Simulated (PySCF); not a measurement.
# C5H5Tb (Tb(Cp)3+): the cost of one run

Method: PBE0, Tb lcecp-2-SVP with ECP53, C def2-SVP, H def2-SVP; scalar-relativistic core potentials, no spin–orbit coupling; program: PySCF 2.14.0.

## Step 1: Starting geometry

11 atoms, charge 3, spin multiplicity 1.

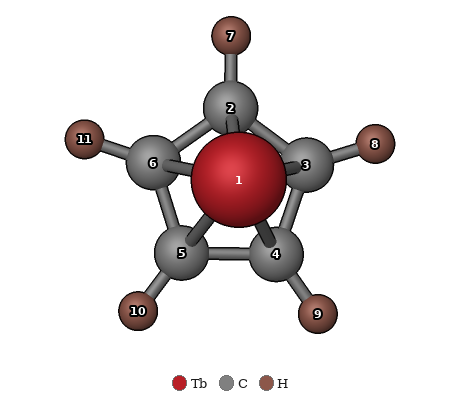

The starting geometry (terbium red, carbon grey, hydrogen brown); atoms are numbered from 1 in the order of the file.

Geometry (Å):

```csv
atom,x (Å),y (Å),z (Å)
Tb1,0.0000,0.0000,0.0000
C2,1.2100,0.0000,2.1188
C3,0.3739,1.1508,2.1188
C4,-0.9789,0.7112,2.1188
C5,-0.9789,-0.7112,2.1188
C6,0.3739,-1.1508,2.1188
H7,2.3000,0.0000,2.1688
H8,0.7107,2.1874,2.1688
H9,-1.8607,1.3519,2.1688
H10,-1.8607,-1.3519,2.1688
H11,0.7107,-2.1874,2.1688
```

Formal oxidation states: Tb +4. Ligands: Cp is cyclopentadienyl. Each metal's 7 4f electrons lie in its core potential, so multiplicities, spins and levels count the valence alone.

## Step 2: SCF at the start, singlet

The input, run.py (the lines that set the calculation):

```python
mol = gto.M(atom='''
Tb     0.00000     0.00000     0.00000
C      1.21000     0.00000     2.11880
C      0.37390     1.15080     2.11880
C     -0.97890     0.71120     2.11880
C     -0.97890    -0.71120     2.11880
C      0.37390    -1.15080     2.11880
H      2.30000     0.00000     2.16880
H      0.71070     2.18740     2.16880
H     -1.86070     1.35190     2.16880
H     -1.86070    -1.35190     2.16880
H      0.71070    -2.18740     2.16880''',
    basis={'Tb': 'lcecp-2-SVP', 'C': 'def2-SVP', 'H': 'def2-SVP'},
    ecp={'Tb': 'lcecp-2-SVP'},
    charge=3, spin=0)
mf = dft.RKS(mol, xc='PBE0')
mf.grids.atom_grid = (50, 194)  # f atoms: unpruned, at least (60, 302)
mf = mf.density_fit()  # fitting sets: Tb AutoAux, C def2-universal-JKFIT, H def2-universal-JKFIT
mf.conv_tol = 1e-08; mf.max_cycle = 55
mf.kernel(dm0)  # dm0: free metal ions and neutral atoms
```

Launch:

```console
$ OMP_NUM_THREADS=2 python run.py
```

What time and memory should one allow on 2 threads of Intel Xeon 6975P-C (Granite Rapids), shared host?

About 6.5 s, with a peak of 0.75 GiB.
